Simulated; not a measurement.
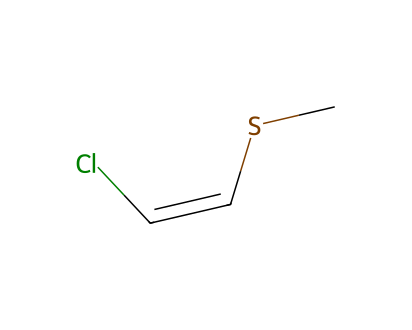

Structural formula above. The geometry was computed by an optimisation with PBE0-D4/def2-TZVP.

What does the molecule look like in three dimensions?

The molecule is C₃H₅ClS. SMILES: `CS/C=C\Cl`. It has no ring. Among its groups: alkene, thioether, C–Cl bond. Coordination: 1 C tetrahedral; 1 S bent; 2 C trigonal planar.

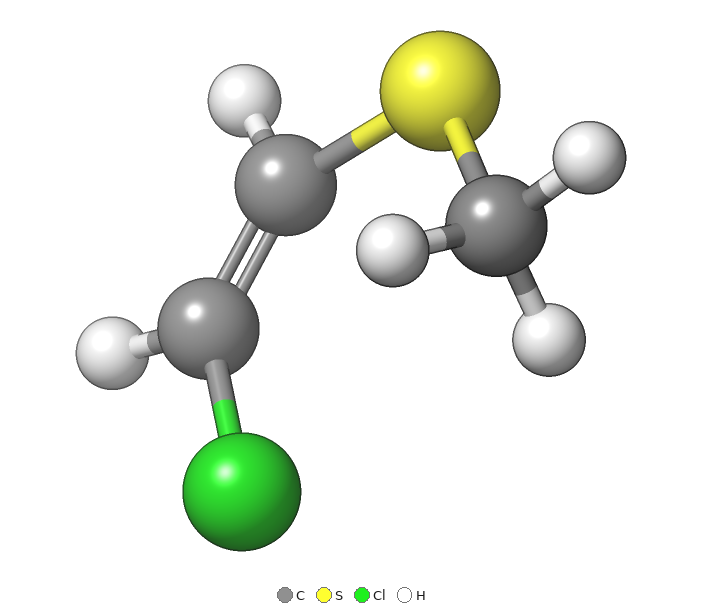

The PBE0-D4/def2-TZVP relaxation behind this (10 atoms in its input) took 28 s (wall time) on 4 threads (processor not recorded). The program was a development build.
